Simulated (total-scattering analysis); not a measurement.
# Pair distribution function of liquid Mg

The sample is liquid Mg at 1230 K, 448 atoms in a periodic box. The method: classical molecular dynamics, EAM Mg potential (Sun et al., Phys. Rev. B 73, 024116 (2006)). The density is 1.35 g/cm³. All curves are averages over 5.2 ps.

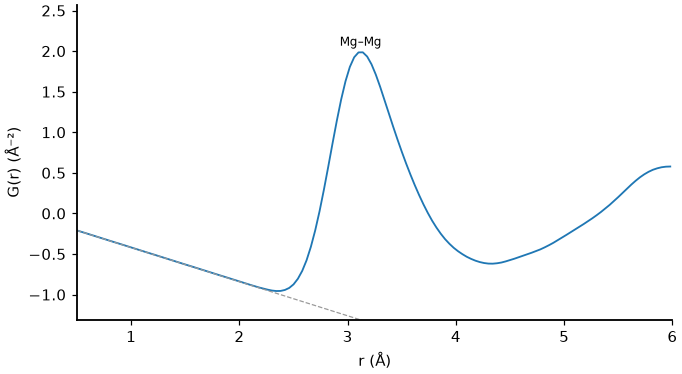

The first peak marks the nearest neighbours, whose g(r) is highest at 3.10 Å; up to the first minimum of g(r), at 4.28 Å, there are 11.1 of them. g(r) is still 0.7 there, so the count depends on where the shell is taken to end. The dashed line is −4πρ₀r, with 0.0335 atoms per Å³; G(r) runs along it at small r, where there are no pairs. The curve includes the broadening of a measurement up to Q = 20 Å⁻¹ with a Lorch window.

Values given without a source come from calculations.

Measured cost: 36 s on 1 thread of Arm Neoverse V2, shared host (LAMMPS, dynamics of 58052 steps in all, Mg, 448 atoms).
